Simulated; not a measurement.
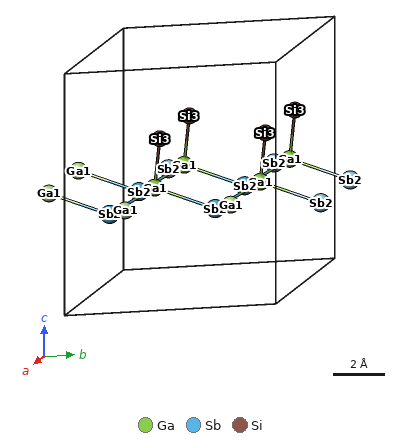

*The starting structure (ball-and-stick view of the 2 × 2 repeat of the cell, with the vacuum cut short, seen slightly off an axis; neighbours outside the cell are drawn fainter; atoms are numbered from 1 in the order of the input). An atom can appear more than once, as a periodic image.*

Run report: GaSbSi, geometry relaxation (part 1 of 2)

- system: GaSbSi (slab, 3 atoms in the cell)
- method: DFT PBE+D3(BJ), scalar-relativistic, plane waves, PAW, PAW set soft_1, spin-polarised

The input holds or restrains some coordinates. Forces given for the steps count only the free coordinates. Figures and captions count atoms from 1; the log counts them from 0 in places.

## Input file
```yaml
crystal:
  lattice:
    - [4.3491655393, 0.0, 0.0]
    - [-2.1745827696, 3.7664878423, 0.0]
    - [0.0, 0.0, 16.2051452598]
  atoms:
    - { symbol: Ga, position: [0.3333333333, 0.6666666667, 0.2903488481] }
    - { symbol: Sb, position: [0.6666666667, 0.3333333333, 0.2468351833] }
    - { symbol: Si, position: [0.5555555556, 0.7777777778, 0.4247875313], spin: 2.0 }
basis:
  ecutwfc: 420
kpoints:
  mp_grid: { grid: [6, 6, 1] }
hamiltonian:
  xc: pbe
  pseudopotentials: { kind: paw, paw: { folder: soft_1 } }
  dispersion: d3bj
scf:
  occupations: { method: gaussian, width: 0.05 }
output:
  forces: true
  eigenvalues: true
  populations: true
magnetization:
  spin_polarized: true
relax:
  adjacent_minimum: "off"
  f_tol: 0.025
  max_steps: 16
  constraints: [{ sites: [0, 1] }, { sites: [2], fix: xy }]
efield:
  axis: 3
  dipole_correction: true
  ramp_width: 0.04
```

Machine: 1 thread of Intel Xeon (Granite Rapids), 64 GiB of memory available, shared host.

Launch command:
```bash
dft run input.yaml --threads 1 --pin off --max-ram 3072MiB --backend cpu --events-out ev --progress --plain --runs-dir out
```

## Output
```
Engine: dft, x86_64-unknown-linux-gnu
Pseudopotentials: kind: paw
Pseudopotential: Ga, paw, valence charge 13, recommended cutoff 420 eV (normal), [file]
Pseudopotential: Sb, paw, valence charge 15, recommended cutoff 420 eV (normal), [file]
Pseudopotential: Si, paw, valence charge 4, recommended cutoff 420 eV (normal), [file]
Functional definition: PBE
  parameter kappa = 0.804
  parameter beta = 0.06672455060314922
  exchange = pbe_x(kappa = kappa, mu = beta*pi^2/3)
  correlation = pbe_c(beta = beta)
Crystal: 3 atoms, lattice volume = 265.458 Å³
Basis set: ecut = 420 eV, 5209 PW (Γ), exchange–correlation on 60×60×240 points (8 copies of the dense FFT grid, shifted against one another)
Bands: 21, of which v1, the nominal top of the filled ones, is band 16 counted from 1 (15 counted from 0)
Symmetry: 2 space group operations
k-points: 13 of 36 (time reversal used)
Non-local potential: Ga, projectors of the file, l = 0: 2, l = 1: 2, l = 2: 3, l = 3: 1
Non-local potential: Sb, projectors of the file, l = 0: 2, l = 1: 2, l = 2: 2, l = 3: 1
Non-local potential: Si, projectors of the file, l = 0: 2, l = 1: 2, l = 2: 1
PAW form: soft (Blöchl's): semilocal exchange-correlation on the pseudo side does not see the compensation charge
PAW one-centre angular grid: Ga, 590 points (default); XC on 64 Gauss nodes
PAW one-centre angular grid: Sb, 590 points (default); XC on 64 Gauss nodes
PAW one-centre angular grid: Si, 110 points (default); XC on 64 Gauss nodes
Initial density: superposition of atomic densities (neutral atoms: chi_scale 0, normalization atom)
Starting moments: Σ|m| = 2 μB on 1 of 3 sites
Initial wavefunctions: pseudopotential atomic-orbital guess
Functional: x = pbe(κ = 0.804, μ = 0.2195149727645171), c = pbe(β = 0.06672455060314922)
iter 1 solved again at ethr=2.71e-3 eV; its pass at ethr=3.10e-3 eV (dr2=8.68e-1 eV) is discarded
SCF iter   1: F=—  HF=-10900.824823 eV  |F-HF|=—  |Δ(HF+E_count)|=         —  Δρ=1.13e-2 (↑1.13e-2 ↓1.10e-2)  dr2=8.88e-1  dr2_m=1.66e-1  M=0.665 μB ∫|m|=0.926 μB  β_m=0.30  ethr=2.71e-3  p=0.000 e·Å  D=1.96e-6 V/Å  ΔV_dip=-0.00 eV  dr2_dipole=7.39e-3  V_vac-E_F(+/−)=5.25/5.25 eV  ⟨swp⟩=1.0  Hψ=3956  notcnv=0
efield: sawtooth ramp at fractional position 0.8158 (placed from the atoms, in the widest stretch of the axis that holds none; the zero of the levels goes with the place), width 0.0400; the density the first Hamiltonian is built on has a dipole p = 0.000 e·Å; the dipole correction subtracts the counter field D = 1.96e-6 V/Å, which shifts the + side's vacuum level by -0.00 eV against the − side's; the planar-averaged density in the ramp window peaks in size at 3.3e-6 e/Å³
preconditioner: auto → LDOS  [metal: Δε(μ)=0.032 eV  Ē_g=11.952 eV  σ=0.050 eV  W_gap=0.35  n_scr=38 (ndim 8)  ℏωp=10.7 eV  f_vac=0.576  D(μ)=2.21/eV (n_scr^D=6)]
spin=Collinear: LDOS preconditioning applied to the charge; magnetization (m = ρ↑ − ρ↓) channel mixes plain (no charge-response kernel on spin).
SCF iter   2: F=—  HF=-10900.858775 eV  |F-HF|=—  |Δ(HF+E_count)|=   3.40e-2  Δρ=8.89e-3 (↑8.89e-3 ↓8.39e-3)  dr2=4.86e-1  dr2_m=1.06e-1  M=0.544 μB ∫|m|=0.780 μB  β_m=0.30  ethr=2.71e-3  p=-0.011 e·Å  D=-7.70e-3 V/Å  ΔV_dip=0.12 eV  dr2_dipole=1.65e-2  V_vac-E_F(+/−)=5.05/4.93 eV  ⟨swp⟩=2.0  Hψ=662  notcnv=0  κ⁻¹=1.0e0(r=1)
SCF iter   3: F=—  HF=-10900.884660 eV  |F-HF|=—  |Δ(HF+E_count)|=   2.59e-2  Δρ=6.11e-3 (↑6.11e-3 ↓5.11e-3)  dr2=1.39e-1  dr2_m=6.34e-2  M=0.466 μB ∫|m|=0.670 μB  β_m=0.30  ethr=1.52e-3  p=-0.030 e·Å  D=-2.07e-2 V/Å  ΔV_dip=0.34 eV  dr2_dipole=2.70e-2  V_vac-E_F(+/−)=4.76/4.42 eV  ⟨swp⟩=3.7  Hψ=841  notcnv=0  κ⁻¹=2.0e-2(r=2)
SCF iter   4: F=—  HF=-10900.951372 eV  |F-HF|=—  |Δ(HF+E_count)|=   6.67e-2  Δρ=4.66e-3 (↑4.66e-3 ↓4.06e-3)  dr2=4.69e-2  dr2_m=4.36e-2  M=0.340 μB ∫|m|=0.565 μB  β_m=0.30  ethr=4.35e-4  p=-0.032 e·Å  D=-2.16e-2 V/Å  ΔV_dip=0.35 eV  dr2_dipole=7.93e-3  V_vac-E_F(+/−)=4.72/4.37 eV  ⟨swp⟩=3.3  Hψ=1126  notcnv=0  defer=18  κ⁻¹=3.9e-3(r=3)
SCF iter   5: F=—  HF=-10900.989522 eV  |F-HF|=—  |Δ(HF+E_count)|=   3.81e-2  Δρ=3.54e-3 (↑3.54e-3 ↓3.00e-3)  dr2=8.99e-3  dr2_m=2.41e-2  M=0.333 μB ∫|m|=0.510 μB  β_m=0.30  ethr=1.47e-4  p=-0.036 e·Å  D=-2.44e-2 V/Å  ΔV_dip=0.40 eV  dr2_dipole=1.21e-3  V_vac-E_F(+/−)=4.57/4.18 eV  ⟨swp⟩=2.6  Hψ=754  notcnv=0  defer=20  κ⁻¹=3.5e-3(r=4)
SCF iter   6: F=—  HF=-10901.014594 eV  |F-HF|=—  |Δ(HF+E_count)|=   2.51e-2  Δρ=2.47e-3 (↑2.47e-3 ↓2.29e-3)  dr2=1.65e-3  dr2_m=1.36e-2  M=0.333 μB ∫|m|=0.464 μB  β_m=0.30  ethr=2.81e-5  p=-0.032 e·Å  D=-2.20e-2 V/Å  ΔV_dip=0.36 eV  dr2_dipole=1.70e-4  V_vac-E_F(+/−)=4.56/4.20 eV  ⟨swp⟩=2.0  Hψ=907  notcnv=0  defer=20  κ⁻¹=1.3e-3(r=5)
SCF iter   7: F=—  HF=-10901.028726 eV  |F-HF|=—  |Δ(HF+E_count)|=   1.41e-2  Δρ=1.83e-3 (↑1.83e-3 ↓1.81e-3)  dr2=1.99e-4  dr2_m=7.98e-3  M=0.330 μB ∫|m|=0.428 μB  β_m=0.30  ethr=5.16e-6  p=-0.032 e·Å  D=-2.18e-2 V/Å  ΔV_dip=0.35 eV  dr2_dipole=5.88e-6  V_vac-E_F(+/−)=4.53/4.17 eV  ⟨swp⟩=2.0  Hψ=821  notcnv=0  defer=20  κ⁻¹=1.9e-4(r=6)
SCF iter   8: F=—  HF=-10901.037394 eV  |F-HF|=—  |Δ(HF+E_count)|=   8.67e-3  Δρ=1.46e-3 (↑1.46e-3 ↓1.41e-3)  dr2=8.87e-5  dr2_m=5.00e-3  M=0.318 μB ∫|m|=0.395 μB  β_m=0.84  ethr=6.20e-7  p=-0.032 e·Å  D=-2.20e-2 V/Å  ΔV_dip=0.36 eV  dr2_dipole=3.12e-6  V_vac-E_F(+/−)=4.51/4.15 eV  ⟨swp⟩=2.1  Hψ=826  notcnv=0  defer=20
Mixer restart at iter 8: flushing history
spin-set hold released at iteration 8 (site moments contracting): the magnetisation degrees of freedom join the quasi-Newton model from the next iteration; the mixer history was flushed
SCF iter   9: F=—  HF=-10901.050598 eV  |F-HF|=—  |Δ(HF+E_count)|=   1.32e-2  Δρ=7.67e-4 (↑7.67e-4 ↓6.75e-4)  dr2=3.52e-4  dr2_m=1.24e-3  M=0.261 μB ∫|m|=0.308 μB  β_m=0.46  ethr=2.77e-7  p=-0.032 e·Å  D=-2.21e-2 V/Å  ΔV_dip=0.36 eV  dr2_dipole=4.61e-5  V_vac-E_F(+/−)=4.49/4.13 eV  ⟨swp⟩=3.4  Hψ=1136  notcnv=0  defer=20
density mixer auto → msr1: a metal under ldos (density of states about μ 0.79 of a free-electron gas's, 38 screened modes)
SCF iter  10: F=—  HF=-10901.054912 eV  |F-HF|=—  |Δ(HF+E_count)|=   4.31e-3  Δρ=2.01e-4 (↑1.99e-4 ↓2.01e-4)  dr2=1.14e-4  dr2_m=7.95e-5  M=0.200 μB ∫|m|=0.224 μB  β_m=0.69  ethr=2.77e-7  p=-0.032 e·Å  D=-2.19e-2 V/Å  ΔV_dip=0.35 eV  dr2_dipole=8.07e-6  V_vac-E_F(+/−)=4.48/4.12 eV  ⟨swp⟩=3.1  Hψ=1213  notcnv=0  defer=17
SCF iter  11: F=—  HF=-10901.055238 eV  |F-HF|=—  |Δ(HF+E_count)|=   3.26e-4  Δρ=1.28e-4 (↑1.03e-4 ↓1.28e-4)  dr2=6.59e-5  dr2_m=2.93e-5  M=0.181 μB ∫|m|=0.198 μB  β_m=0.84  ethr=2.77e-7  p=-0.033 e·Å  D=-2.22e-2 V/Å  ΔV_dip=0.36 eV  dr2_dipole=2.06e-5  V_vac-E_F(+/−)=4.49/4.13 eV  ⟨swp⟩=3.0  Hψ=969  notcnv=0  defer=15
SCF iter  12: F=—  HF=-10901.055473 eV  |F-HF|=—  |Δ(HF+E_count)|=   2.35e-4  Δρ=9.84e-5 (↑7.23e-5 ↓9.84e-5)  dr2=4.79e-5  dr2_m=1.37e-5  M=0.169 μB ∫|m|=0.181 μB  β_m=0.81  ethr=2.06e-7  p=-0.033 e·Å  D=-2.26e-2 V/Å  ΔV_dip=0.37 eV  dr2_dipole=1.04e-5  V_vac-E_F(+/−)=4.49/4.13 eV  ⟨swp⟩=2.3  Hψ=830  notcnv=0  defer=15
SCF iter  13: F=—  HF=-10901.055585 eV  |F-HF|=—  |Δ(HF+E_count)|=   1.12e-4  Δρ=7.56e-5 (↑5.03e-5 ↓7.56e-5)  dr2=3.24e-5  dr2_m=7.96e-6  M=0.158 μB ∫|m|=0.169 μB  β_m=0.79  ethr=1.50e-7  p=-0.034 e·Å  D=-2.28e-2 V/Å  ΔV_dip=0.37 eV  dr2_dipole=1.01e-5  V_vac-E_F(+/−)=4.50/4.13 eV  ⟨swp⟩=2.0  Hψ=823  notcnv=0  defer=16
SCF iter  14: F=—  HF=-10901.055679 eV  |F-HF|=—  |Δ(HF+E_count)|=   9.39e-5  Δρ=5.01e-5 (↑2.98e-5 ↓5.01e-5)  dr2=1.23e-5  dr2_m=3.39e-6  M=0.145 μB ∫|m|=0.153 μB  β_m=0.89  ethr=4.88e-8  p=-0.034 e·Å  D=-2.32e-2 V/Å  ΔV_dip=0.38 eV  dr2_dipole=3.68e-6  V_vac-E_F(+/−)=4.50/4.12 eV  ⟨swp⟩=9.1  Hψ=3106  notcnv=0
SCF iter  15: F=—  HF=-10901.055727 eV  |F-HF|=—  |Δ(HF+E_count)|=   4.75e-5  Δρ=2.26e-5 (↑1.42e-5 ↓2.26e-5)  dr2=1.50e-6  dr2_m=6.89e-7  M=0.133 μB ∫|m|=0.140 μB  β_m=0.95  ethr=3.86e-8  p=-0.034 e·Å  D=-2.35e-2 V/Å  ΔV_dip=0.38 eV  dr2_dipole=8.24e-8  V_vac-E_F(+/−)=4.50/4.12 eV  ⟨swp⟩=8.2  Hψ=2638  notcnv=0
SCF iter  16: F=—  HF=-10901.055736 eV  |F-HF|=—  |Δ(HF+E_count)|=   9.06e-6  Δρ=7.51e-6 (↑6.28e-6 ↓7.51e-6)  dr2=1.12e-6  dr2_m=1.63e-8  M=0.125 μB ∫|m|=0.131 μB  β_m=0.83  ethr=4.68e-9  p=-0.035 e·Å  D=-2.36e-2 V/Å  ΔV_dip=0.38 eV  dr2_dipole=1.79e-7  V_vac-E_F(+/−)=4.50/4.12 eV  ⟨swp⟩=8.0  Hψ=2587  notcnv=0
SCF iter  17: F=—  HF=-10901.055736 eV  |F-HF|=—  |Δ(HF+E_count)|=   2.62e-7  Δρ=2.99e-6 (↑2.95e-6 ↓2.99e-6)  dr2=3.71e-8  dr2_m=1.66e-8  M=0.127 μB ∫|m|=0.133 μB  β_m=0.87  ethr=3.51e-9  p=-0.035 e·Å  D=-2.36e-2 V/Å  ΔV_dip=0.38 eV  dr2_dipole=3.22e-9  V_vac-E_F(+/−)=4.50/4.12 eV  ⟨swp⟩=6.4  Hψ=2233  notcnv=0
SCF iter  18: F=-10901.055736 eV  HF=-10901.055736 eV  |F-HF|=1.39e-8  |Δ(HF+E_count)|=   2.03e-7  Δρ=1.56e-6 (↑1.32e-6 ↓1.56e-6)  dr2=6.37e-9  dr2_m=4.13e-9  M=0.126 μB ∫|m|=0.133 μB  ethr=1.16e-10  p=-0.035 e·Å  D=-2.36e-2 V/Å  ΔV_dip=0.38 eV  dr2_dipole=3.03e-10  V_vac-E_F(+/−)=4.50/4.12 eV  ⟨swp⟩=4.0  Hψ=1594  notcnv=0
SCF 1 converged in 18 iterations: F = -10901.055736 eV  dr2 = 6.37e-9
  greatest PAW one-centre occupation: 0.995 electrons in one spin orbital (limit 2), on the Sb atom at site 1 (counted from 0), in its partial waves of l = 2
relax step   1: F+E_penalty+E_count = -10901.05573588 eV  Δ(F+E_penalty+E_count) = +0.000e0 eV  max|allowed force component| = 5.897e-2 eV/Å  Δτ_max = 0.0000 Å  (18 SCF iters, dr2 threshold 1.56e-5 eV, accepted)
Initial density: handed on by an earlier stage of this run
Starting moments: Σ|m| = 2 μB on 1 of 3 sites; this step starts from the density that it was given
Initial wavefunctions: those handed on with the density
iter 1 solved again at ethr=2.43e-7 eV; its pass at ethr=3.10e-3 eV (dr2=7.76e-5 eV) is discarded
```
